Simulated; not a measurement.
# W2Cl: what a guessed cell relaxes into, part 2 of 3

The task: take a trial cell of W2Cl to zero force and stress.

DFT PBE, scalar-relativistic, plane waves, PAW.

### Step 3. Coarse relaxation

input.yaml

```yaml
crystal:
  lattice:
    - [3.58743922, 0.0, 0.0]
    - [-1.79371961, 3.1068135, 0.0]
    - [0.0, 0.0, 4.95103204]
  atoms:
    - { symbol: W, position: [0.33333333, 0.66666667, 0.25] }
    - { symbol: W, position: [0.66666667, 0.33333333, 0.75] }
    - { symbol: Cl, position: [0.0, 0.0, 0.0] }
basis:
  ecutwfc: 420
kpoints:
  mp_grid: { grid: [6, 6, 4] }
hamiltonian:
  xc: pbe
scf:
  occupations: { method: gaussian, width: 0.1 }
  lower_state_search: "off"
output:
  forces: true
  stress: true
  eigenvalues: true
relax:
  adjacent_minimum: "off"
  f_tol: 0.04
  max_steps: 70
  cell: { stress_tol: 0.4 }
```

Run with:

```bash
$ dft run input.yaml --threads 1 --pin off --max-ram 2560MiB --backend cpu --events-out ev --progress --plain --runs-dir out
```

Standard output:

```text
Warning: RAYON_NUM_THREADS=1 ignored (pool sized by the plan → 1); use --threads N
Engine: dft, x86_64-unknown-linux-gnu
Pseudopotentials: kind: paw
Pseudopotential: W, paw, valence charge 14, recommended cutoff 420 eV (normal), W.paw
Pseudopotential: Cl, paw, valence charge 7, recommended cutoff 420 eV (normal), Cl.paw
Functional definition: PBE
  parameter kappa = 0.804
  parameter beta = 0.06672455060314922
  exchange = pbe_x(kappa = kappa, mu = beta*pi^2/3)
  correlation = pbe_c(beta = beta)
Crystal: 3 atoms, lattice volume = 55.182 Å³
Basis set: ecut = 420 eV, 1055 PW (Γ), exchange–correlation on 48×48×72 points (8 copies of the dense FFT grid, shifted against one another)
Bands: 22, of which v1, the nominal top of the filled ones, is band 18 counted from 1 (17 counted from 0)
Symmetry: 12 space group operations
Space group: P-3m1 (ITA 164), of the structure as read, at distance tolerance 3.8e-5 Å
k-points: 24 of 144
Non-local potential: W, projectors of the file, l = 0: 3, l = 1: 2, l = 2: 2, l = 3: 1
Non-local potential: Cl, projectors of the file, l = 0: 2, l = 1: 2, l = 2: 2
PAW form: soft (Blöchl's): semilocal exchange-correlation on the pseudo side does not see the compensation charge
PAW one-centre angular grid: W, 590 points (default); XC on 64 Gauss nodes
PAW one-centre angular grid: Cl, 110 points (default); XC on 64 Gauss nodes
Initial density: superposition of atomic densities (neutral atoms: chi_scale 0, normalization atom), corrected by the library's trained network
Initial wavefunctions: pseudopotential atomic-orbital guess
Functional: x = pbe(κ = 0.804, μ = 0.2195149727645171), c = pbe(β = 0.06672455060314922)
SCF iter   1: F=—  HF=-21843.117755 eV  |F-HF|=—  |Δ(HF+E_count)|=         —  Δρ=9.48e-3  dr2=7.93e-2  ethr=1.77e-3  ⟨swp⟩=5.6  Hψ=2483  notcnv=0
preconditioner: auto → Kerker (q_TF=auto, 2.529 Å⁻¹)  [metal: Δε(μ)=0.082 eV  Ē_g=7.207 eV  σ=0.100 eV  W_gap=0.42  n_scr=20 (ndim 8)  ℏωp=21.8 eV  f_vac=0.000  D(μ)=3.53/eV (n_scr^D=34)]
SCF iter   2: F=—  HF=-21843.102957 eV  |F-HF|=—  |Δ(HF+E_count)|=   1.48e-2  Δρ=4.65e-3  dr2=1.81e-2  ethr=2.27e-4  ⟨swp⟩=1.0  Hψ=721  notcnv=0
SCF iter   3: F=—  HF=-21843.098814 eV  |F-HF|=—  |Δ(HF+E_count)|=   4.14e-3  Δρ=9.03e-4  dr2=4.47e-4  ethr=5.18e-5  ⟨swp⟩=2.0  Hψ=732  notcnv=0
SCF iter   4: F=—  HF=-21843.098756 eV  |F-HF|=—  |Δ(HF+E_count)|=   5.82e-5  Δρ=1.67e-4  dr2=1.56e-5  ethr=1.28e-6  ⟨swp⟩=2.0  Hψ=734  notcnv=0
SCF iter   5: F=—  HF=-21843.098741 eV  |F-HF|=—  |Δ(HF+E_count)|=   1.45e-5  Δρ=3.94e-5  dr2=1.15e-6  ethr=4.46e-8  ⟨swp⟩=2.0  Hψ=738  notcnv=0
SCF iter   6: F=-21843.098741 eV  HF=-21843.098741 eV  |F-HF|=2.24e-9  |Δ(HF+E_count)|=   1.13e-8  Δρ=1.05e-5  dr2=7.10e-8  ethr=2.86e-10  ⟨swp⟩=6.4  Hψ=2416  notcnv=0
SCF 1 converged in 6 iterations: F = -21843.098741 eV  dr2 = 7.10e-8
relax step   1: F+E_penalty+E_count = -21843.09874128 eV  Δ(F+E_penalty+E_count) = +0.000e0 eV  max|allowed force component| = 8.689e-1 eV/Å  Δτ_max = 0.0000 Å  P = -16.341 GPa  Ω = 55.182 Å³  (6 SCF iters, dr2 threshold 1.00e-7 eV, accepted)
Crystal: 3 atoms, lattice volume = 50.811 Å³
Basis set: ecut = 420 eV, 981 PW (Γ), exchange–correlation on 48×48×72 points (8 copies of the dense FFT grid, shifted against one another)
Initial density: handed on by an earlier stage of this run
Initial wavefunctions: those handed on with the density
iter 1 solved again at ethr=7.56e-4 eV; its pass at ethr=3.10e-3 eV (dr2=2.64e-1 eV) is discarded
SCF iter   1: F=—  HF=-21843.779066 eV  |F-HF|=—  |Δ(HF+E_count)|=         —  Δρ=1.25e-2  dr2=2.67e-1  ethr=7.56e-4  ⟨swp⟩=1.0  Hψ=3023  notcnv=0
preconditioner: auto → Kerker (q_TF=auto, 2.564 Å⁻¹)  [metal: Δε(μ)=0.045 eV  Ē_g=7.534 eV  σ=0.100 eV  W_gap=0.25  n_scr=20 (ndim 8)  ℏωp=22.7 eV  f_vac=0.000  D(μ)=3.15/eV (n_scr^D=22)]
SCF iter   2: F=—  HF=-21843.739800 eV  |F-HF|=—  |Δ(HF+E_count)|=   3.93e-2  Δρ=7.59e-3  dr2=1.07e-1  ethr=7.56e-4  ⟨swp⟩=1.0  Hψ=528  notcnv=0
SCF iter   3: F=—  HF=-21843.713495 eV  |F-HF|=—  |Δ(HF+E_count)|=   2.63e-2  Δρ=1.05e-3  dr2=3.95e-4  ethr=3.07e-4  ⟨swp⟩=2.0  Hψ=771  notcnv=0
SCF iter   4: F=—  HF=-21843.713490 eV  |F-HF|=—  |Δ(HF+E_count)|=   4.45e-6  Δρ=2.55e-4  dr2=3.50e-5  ethr=1.13e-6  ⟨swp⟩=2.4  Hψ=913  notcnv=0
SCF iter   5: F=—  HF=-21843.713486 eV  |F-HF|=—  |Δ(HF+E_count)|=   3.61e-6  Δρ=5.06e-5  dr2=1.42e-6  ethr=1.00e-7  ⟨swp⟩=2.0  Hψ=700  notcnv=0
SCF iter   6: F=-21843.713487 eV  HF=-21843.713487 eV  |F-HF|=2.29e-8  |Δ(HF+E_count)|=   6.02e-8  Δρ=1.38e-5  dr2=1.30e-7  ethr=8.57e-10  ⟨swp⟩=6.0  Hψ=2334  notcnv=0
SCF 2 converged in 6 iterations: F = -21843.713487 eV  dr2 = 1.30e-7
relax step   2: F+E_penalty+E_count = -21843.71348653 eV  Δ(F+E_penalty+E_count) = -6.147e-1 eV  max|allowed force component| = 1.081e0 eV/Å  Δτ_max = 0.0836 Å  P = -7.068 GPa  Ω = 50.811 Å³  energy of the carried Pulay correction = +9.265e-4 eV  (6 SCF iters, dr2 threshold 3.00e-7 eV, accepted)
Crystal: 3 atoms, lattice volume = 46.732 Å³
Basis set: ecut = 420 eV, 921 PW (Γ), exchange–correlation on 48×48×72 points (8 copies of the dense FFT grid, shifted against one another)
iter 1 solved again at ethr=1.56e-3 eV; its pass at ethr=3.10e-3 eV (dr2=5.47e-1 eV) is discarded
SCF iter   1: F=—  HF=-21844.139346 eV  |F-HF|=—  |Δ(HF+E_count)|=         —  Δρ=2.09e-2  dr2=5.51e-1  ethr=1.56e-3  ⟨swp⟩=1.0  Hψ=3067  notcnv=0
preconditioner: auto → Kerker (q_TF=auto, 2.600 Å⁻¹)  [metal: Δε(μ)=0.021 eV  Ē_g=7.798 eV  σ=0.100 eV  W_gap=0.12  n_scr=20 (ndim 8)  ℏωp=23.7 eV  f_vac=0.000  D(μ)=4.21/eV (n_scr^D=52)]
SCF iter   2: F=—  HF=-21844.056717 eV  |F-HF|=—  |Δ(HF+E_count)|=   8.26e-2  Δρ=1.28e-2  dr2=2.22e-1  ethr=1.56e-3  ⟨swp⟩=1.0  Hψ=529  notcnv=0
SCF iter   3: F=—  HF=-21843.999835 eV  |F-HF|=—  |Δ(HF+E_count)|=   5.69e-2  Δρ=1.55e-3  dr2=9.26e-4  ethr=6.35e-4  ⟨swp⟩=2.0  Hψ=796  notcnv=0
SCF iter   4: F=—  HF=-21843.999878 eV  |F-HF|=—  |Δ(HF+E_count)|=   4.31e-5  Δρ=3.62e-4  dr2=4.08e-5  ethr=2.65e-6  ⟨swp⟩=2.0  Hψ=884  notcnv=0
SCF iter   5: F=—  HF=-21843.999881 eV  |F-HF|=—  |Δ(HF+E_count)|=   2.75e-6  Δρ=6.18e-5  dr2=2.03e-6  ethr=1.17e-7  ⟨swp⟩=1.5  Hψ=600  notcnv=0
SCF iter   6: F=-21843.999881 eV  HF=-21843.999881 eV  |F-HF|=4.83e-8  |Δ(HF+E_count)|=   1.69e-8  Δρ=1.84e-5  dr2=2.00e-7  ethr=8.57e-10  ⟨swp⟩=6.6  Hψ=2423  notcnv=0
SCF 3 converged in 6 iterations: F = -21843.999881 eV  dr2 = 2.00e-7
relax step   3: F+E_penalty+E_count = -21843.99988091 eV  Δ(F+E_penalty+E_count) = -2.864e-1 eV  max|allowed force component| = 1.343e0 eV/Å  Δτ_max = 0.1189 Å  P = +11.875 GPa  Ω = 46.732 Å³  energy of the carried Pulay correction = +1.863e-3 eV  (6 SCF iters, dr2 threshold 3.00e-7 eV, accepted)
[... from here on, the SCF cycles and remarks between the steps are left out ...]
relax step   4: F+E_penalty+E_count = -21844.29459652 eV  Δ(F+E_penalty+E_count) = -2.947e-1 eV  max|allowed force component| = 1.936e0 eV/Å  Δτ_max = 0.0977 Å  P = +25.790 GPa  Ω = 45.139 Å³  energy of the carried Pulay correction = +2.250e-3 eV  (6 SCF iters, dr2 threshold 3.00e-7 eV, accepted)
relax step   5: F+E_penalty+E_count = -21844.92020165 eV  Δ(F+E_penalty+E_count) = -6.256e-1 eV  max|allowed force component| = 2.287e0 eV/Å  Δτ_max = 0.0561 Å  P = +27.221 GPa  Ω = 45.110 Å³  energy of the carried Pulay correction = +2.257e-3 eV  (6 SCF iters, dr2 threshold 3.00e-7 eV, accepted)
relax step   6: F+E_penalty+E_count = -21845.90900169 eV  Δ(F+E_penalty+E_count) = -9.888e-1 eV  max|allowed force component| = 2.544e0 eV/Å  Δτ_max = 0.0760 Å  P = +22.491 GPa  Ω = 46.989 Å³  energy of the carried Pulay correction = +1.802e-3 eV  (6 SCF iters, dr2 threshold 3.00e-7 eV, accepted)
relax step   7: F+E_penalty+E_count = -21845.19211479 eV  Δ(F+E_penalty+E_count) = +7.169e-1 eV  max|allowed force component| = 8.718e0 eV/Å  Δτ_max = 0.1519 Å  P = +72.122 GPa  Ω = 43.774 Å³  energy of the carried Pulay correction = +2.591e-3 eV  (7 SCF iters, dr2 threshold 3.00e-7 eV, rejected (line search))
relax step   8: F+E_penalty+E_count = -21846.36464692 eV  Δ(F+E_penalty+E_count) = -4.556e-1 eV  max|allowed force component| = 2.360e0 eV/Å  Δτ_max = 0.0331 Å  P = +19.432 GPa  Ω = 48.300 Å³  energy of the carried Pulay correction = +1.494e-3 eV  (8 SCF iters, accepted)
relax step   9: F+E_penalty+E_count = -21846.93973582 eV  Δ(F+E_penalty+E_count) = -5.751e-1 eV  max|allowed force component| = 4.895e-1 eV/Å  Δτ_max = 0.0623 Å  P = +18.414 GPa  Ω = 50.328 Å³  energy of the carried Pulay correction = +1.034e-3 eV  (6 SCF iters, dr2 threshold 3.00e-7 eV, accepted)
relax step  10: F+E_penalty+E_count = -21847.31286069 eV  Δ(F+E_penalty+E_count) = -3.731e-1 eV  max|allowed force component| = 3.021e-1 eV/Å  Δτ_max = 0.0243 Å  P = +13.289 GPa  Ω = 51.974 Å³  energy of the carried Pulay correction = +6.727e-4 eV  (6 SCF iters, dr2 threshold 3.00e-7 eV, accepted)
relax step  11: F+E_penalty+E_count = -21847.62346068 eV  Δ(F+E_penalty+E_count) = -3.106e-1 eV  max|allowed force component| = 5.349e-1 eV/Å  Δτ_max = 0.0036 Å  P = +5.945 GPa  Ω = 53.451 Å³  energy of the carried Pulay correction = +3.580e-4 eV  (7 SCF iters, dr2 threshold 3.00e-7 eV, accepted)
relax step  12: F+E_penalty+E_count = -21847.79651996 eV  Δ(F+E_penalty+E_count) = -1.731e-1 eV  max|allowed force component| = 5.403e-3 eV/Å  Δτ_max = 0.0188 Å  P = +2.748 GPa  Ω = 54.650 Å³  energy of the carried Pulay correction = +1.087e-4 eV  (7 SCF iters, dr2 threshold 3.00e-7 eV, accepted)
relax step  13: F+E_penalty+E_count = -21847.83096701 eV  Δ(F+E_penalty+E_count) = -3.445e-2 eV  max|allowed force component| = 6.612e-2 eV/Å  Δτ_max = 0.0063 Å  P = +0.153 GPa  Ω = 55.243 Å³  energy of the carried Pulay correction = -1.243e-5 eV  (6 SCF iters, dr2 threshold 3.00e-7 eV, accepted)
relax step  14: F+E_penalty+E_count = -21847.83195779 eV  Δ(F+E_penalty+E_count) = -9.908e-4 eV  max|allowed force component| = 4.296e-2 eV/Å  Δτ_max = 0.0013 Å  P = -0.218 GPa  Ω = 55.533 Å³  energy of the carried Pulay correction = -7.127e-5 eV  (6 SCF iters, dr2 threshold 3.00e-7 eV, accepted)
relax step  15: F+E_penalty+E_count = -21847.83208016 eV  Δ(F+E_penalty+E_count) = -1.224e-4 eV  max|allowed force component| = 6.119e-3 eV/Å  Δτ_max = 0.0002 Å  P = -0.013 GPa  Ω = 55.461 Å³  energy of the carried Pulay correction = -5.670e-5 eV  (6 SCF iters, dr2 threshold 1.15e-7 eV, accepted)
relax step  16: F+E_penalty+E_count = -21847.85975298 eV  Δ(F+E_penalty+E_count) = -2.767e-2 eV  max|allowed force component| = 1.058e-2 eV/Å  Δτ_max = 0.0000 Å  P = +0.747 GPa  Ω = 55.461 Å³  stress off target by 2.14e0 GPa  SCF on the basis re-selected at this cell (its energy is not comparable with the rows above)  (6 SCF iters)
relax step  17: F+E_penalty+E_count = -21847.86313149 eV  Δ(F+E_penalty+E_count) = -3.379e-3 eV  max|allowed force component| = 2.306e-2 eV/Å  Δτ_max = 0.0026 Å  P = +0.106 GPa  Ω = 55.728 Å³  energy of the carried Pulay correction = -6.482e-5 eV  (6 SCF iters, dr2 threshold 3.00e-7 eV, accepted)
iter 1 solved again at ethr=8.69e-8 eV; its pass at ethr=3.10e-3 eV (dr2=3.04e-5 eV) is discarded
SCF iter   1: F=—  HF=-21847.863187 eV  |F-HF|=—  |Δ(HF+E_count)|=         —  Δρ=7.33e-5  dr2=7.80e-8  ethr=8.69e-8  ⟨swp⟩=3.1  Hψ=3592  notcnv=0
preconditioner: auto → Resta (q_TF=auto, 2.525 Å⁻¹)  ε∞=10.5  [insulator: Δε(μ)=0.101 eV  Ē_g=7.027 eV  σ=0.100 eV  W_gap=0.51  n_scr=22 (ndim 8)  ℏωp=21.7 eV  f_vac=0.000  D(μ)=0.74/eV (n_scr^D=2)  ε∞_Penn≈10.5]
SCF iter   2: F=—  HF=-21847.863196 eV  |F-HF|=—  |Δ(HF+E_count)|=   9.09e-6  Δρ=3.72e-5  dr2=2.11e-8  ethr=2.23e-10  ⟨swp⟩=2.6  Hψ=836  notcnv=0
iter 3 did not close the SCF: its close was put off for the readings that it lacked (scf_convergence_deferred on its scf_iter line)
SCF iter   3: F=-21847.863200 eV  HF=-21847.863200 eV  |F-HF|=9.09e-11  |Δ(HF+E_count)|=   3.89e-6  Δρ=6.26e-7  dr2=1.79e-10  ethr=6.04e-11  ⟨swp⟩=2.8  Hψ=813  notcnv=0
iter 4 did not close the SCF: its close was put off for the readings that it lacked (scf_convergence_deferred on its scf_iter line)
SCF iter   4: F=-21847.863200 eV  HF=-21847.863200 eV  |F-HF|=1.82e-11  |Δ(HF+E_count)|=  9.46e-11  Δρ=2.12e-7  dr2=2.97e-11  ethr=1.00e-12  ⟨swp⟩=2.0  Hψ=657  notcnv=0
iter 5 did not close the SCF: its close was put off for the readings that it lacked (scf_convergence_deferred on its scf_iter line)
SCF iter   5: F=-21847.863200 eV  HF=-21847.863200 eV  |F-HF|=3.64e-12  |Δ(HF+E_count)|=  1.09e-11  Δρ=5.67e-8  dr2=2.71e-12  ethr=1.00e-12  ⟨swp⟩=1.0  Hψ=528  notcnv=0
iter 6 did not close the SCF: its close was put off for the readings that it lacked (scf_convergence_deferred on its scf_iter line)
SCF iter   6: F=-21847.863200 eV  HF=-21847.863200 eV  |F-HF|=1.09e-11  |Δ(HF+E_count)|=  1.09e-11  Δρ=9.79e-9  dr2=1.70e-13  ethr=1.00e-12  ⟨swp⟩=1.0  Hψ=528  notcnv=0
SCF iter   7: F=-21847.863200 eV  HF=-21847.863200 eV  |F-HF|=3.64e-12  |Δ(HF+E_count)|=  7.28e-12  Δρ=4.05e-9  dr2=1.62e-14  ethr=1.00e-12  ⟨swp⟩=1.0  Hψ=1152  notcnv=0
SCF 18 converged in 7 iterations: F = -21847.863200 eV  dr2 = 1.62e-14
relax step  18: F+E_penalty+E_count = -21847.86319978 eV  Δ(F+E_penalty+E_count) = -6.829e-5 eV  max|allowed force component| = 2.311e-2 eV/Å  Δτ_max = 0.0000 Å  P = +0.106 GPa  Ω = 55.728 Å³  stress off target by 2.93e-1 GPa  SCF on the basis re-selected at this cell (its energy is not comparable with the rows above)  (7 SCF iters)
basis re-selected at this cell: Δ(F+E_penalty+E_count) = -6.829e-5 eV, ΔP = -0.000 GPa vs the last step (what re-selecting the basis moved, of the pressure what is left beyond the Pulay correction that the steps carried, after the strain that the cell walked since its last selection, with what the two solves' SCF thresholds leave and, on support functions, any second-order correction that the steps lacked; it is no measure of the basis error at this ecutwfc). This SCF's stress stands 2.93e-1 GPa from its target on what of the cell is left free (relax.cell.stress_tol is 4.00e-1 GPa) and its largest allowed force component is 2.31e-2 eV/Å (relax.f_tol is 4.00e-2 eV/Å): within both
SCF converged after 7 iterations
Free energy (F): -21847.863200 eV
Harris-Foulkes:  -21847.863200 eV  (|F-HF|=3.64e-12)
Internal energy: -21847.859493 eV  (E = F + TS)
E sigma→0 (E₀):  -21847.861346 eV
Entropy (-TS):   -0.003707 eV (-1.236 meV/atom)
Fermi energy:    15.227962 eV
--- Per-component energies (eV) ---
  E_band       = -315.974733
  E_kinetic    = 1058.085897
  E_local      = -2311.857004  (includes V_loc(G=0)·N_el)
  E_nonlocal   = 35.101534
  E_hartree    = 873.202066
  E_xc         = -638.288687
  E_vxc        = -596.197976  (∫ρ·V_xc dr)
  E_paw        = -17785.074301  (= ΣΔE_a)
  E_vpaw       = -247.511287  (= ΣTr[D̂ρ^β])
  E_aug_tail   = -0.000030  (compensation charges beyond the density's cutoff)
  E_ewald      = -3079.028968
  E_smearing   = -0.003707  (= −TS)
  E_closure    = 0.000000  (closes the sum)
  Σ components = -21847.863200   (vs F -21847.863200, Δ=0.00e0)
--- Forces (eV/Å), atoms counted from 1 ---
  atom   1  W      0.00000000    -0.00000000     0.02310641
  atom   2  W     -0.00000000     0.00000000    -0.02310641
  atom   3  Cl     0.00000000     0.00000000     0.00000000
  max |Σ_I F_I| component: 1.85e-17 eV/Å
--- Stress (GPa, compression-positive) ---
        0.012708       0.000000      -0.000000
        0.000000       0.012708       0.000000
       -0.000000       0.000000       0.292540
  P = ⅓ Tr σ = 0.1060 GPa (1.060 kbar)
--- Band table (eV; the first three rows and the last of 24) ---
  k-point 0: bands = ["-58.8592", "-58.5739", "-23.6330", "-23.1606", "-23.1606", "-22.5642", "-22.5642", "-22.5105", "-2.0531", "8.1094", "8.4271", "10.8785", "12.3801", "12.3801", "12.8352", "12.8352", "13.2111", "13.2111", "16.8070", "17.5194", "17.5194", "19.6892"]
  k-point 1: bands = ["-58.8592", "-58.5739", "-23.6322", "-23.1607", "-23.1607", "-22.5642", "-22.5642", "-22.5116", "-2.0338", "7.1066", "9.6701", "10.9846", "12.1204", "12.1204", "13.0273", "13.0273", "13.3774", "13.3774", "16.8223", "17.5828", "17.5828", "18.3843"]
  k-point 2: bands = ["-58.8592", "-58.5739", "-23.6315", "-23.1607", "-23.1607", "-22.5642", "-22.5642", "-22.5126", "-2.0144", "6.6788", "10.2343", "11.2882", "11.9711", "11.9711", "13.0513", "13.0513", "13.6121", "13.6121", "16.5781", "17.5786", "17.6482", "17.6482"]
  k-point 23: bands = ["-58.7015", "-58.7015", "-23.6375", "-23.6375", "-23.5269", "-22.5659", "-22.4416", "-22.4416", "-0.8788", "9.2034", "9.2034", "9.3172", "11.5801", "12.4393", "12.4393", "14.4350", "14.4350", "14.8548", "15.5543", "17.9456", "17.9456", "18.4098"]
--- Relaxed structure (16 steps of the walk, 15 accepted, 2 SCFs on fresh bases) ---
  F+E_penalty+E_count = -21847.86319978 eV   max|allowed force component| = 2.311e-2 eV/Å   (the final SCF, on the basis selected at the relaxed cell)
  cell:  # Å, volume = 55.7284 Å³
    - [3.2191544503410316, -6.436583735210961e-32, -5.444372121494989e-33]
    - [-1.6095772251705158, 2.7878695327010647, 9.229341566949449e-32]
    - [-7.513788848830922e-33, 1.4274111649209626e-31, 6.209575798242548]
  atoms:
    - { symbol: W, position: [0.33333333333333337, 0.6666666666666667, 0.3680797053979306] }
    - { symbol: W, position: [0.6666666666666665, 0.33333333333333337, 0.6319202946020694] }
    - { symbol: Cl, position: [8.21832262820779e-34, -2.2041074929090184e-34, 1.868672725968255e-18] }
```

Run time: 29 s. Hardware: 1 thread of Intel Xeon Platinum 8375C at 2.90GHz (Ice Lake), shared host; peak memory 0.4 GiB.

The steps of the relaxation:

```csv
step,energy from step 1 (eV/cell),largest force component (eV/Å),pressure (GPa),volume (Å³)
1,0.0000,0.8689,-16.34,55.18
2,-0.6147,1.0814,-7.07,50.81
3,-0.9011,1.3432,11.88,46.73
4,-1.1959,1.9357,25.79,45.14
5,-1.8215,2.2869,27.22,45.11
6,-2.8103,2.5439,22.49,46.99
7,-2.0934,8.7183,72.12,43.77
8,-3.2659,2.3598,19.43,48.30
9,-3.8410,0.4895,18.41,50.33
10,-4.2141,0.3021,13.29,51.97
11,-4.5247,0.5349,5.94,53.45
12,-4.6978,0.0054,2.75,54.65
13,-4.7322,0.0661,0.15,55.24
14,-4.7332,0.0430,-0.22,55.53
15,-4.7333,0.0061,-0.01,55.46
16,-4.7610,0.0106,0.75,55.46
17,-4.7644,0.0231,0.11,55.73
18,-4.7645,0.0231,0.11,55.73
```

Step 1 is the start. Steps 16, 18 each repeat the geometry before them on a plane-wave basis chosen anew, so the energy can jump there without any move. Step 7 was tried and not accepted.

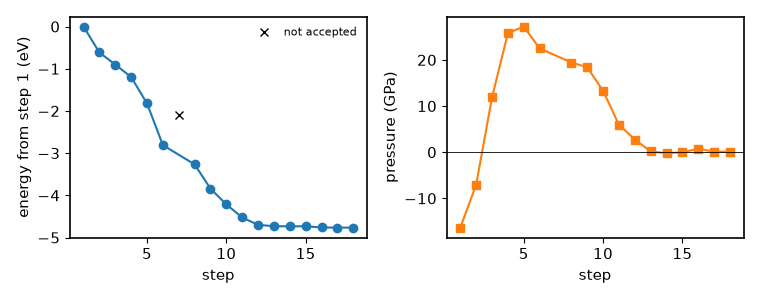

Energy and pressure along the relaxation.

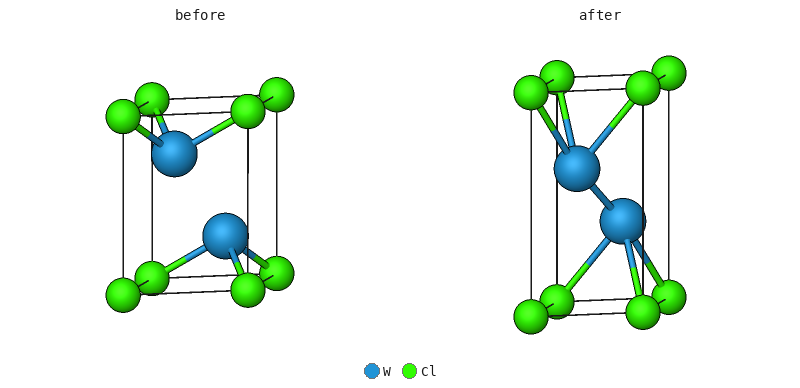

The structure before (left) and after (right) the relaxation, drawn at the same scale.

|  | before | after | change |
| --- | --- | --- | --- |
| a (Å) | 3.587 | 3.219 | -10.3 % |
| b (Å) | 3.587 | 3.219 | -10.3 % |
| c (Å) | 4.951 | 6.210 | +25.4 % |
| volume (Å³/atom) | 18.39 | 18.58 | +1.0 % |
| shortest distance (Å) | 2.413 | 2.478 | +2.7 % |
| space group (0.01 Å) | P-3m1 | P-3m1 | same |

Forces and stress were held to the start's 12 operations: a distortion of lower symmetry was not tested.

(Continued in part 3 of 3.)
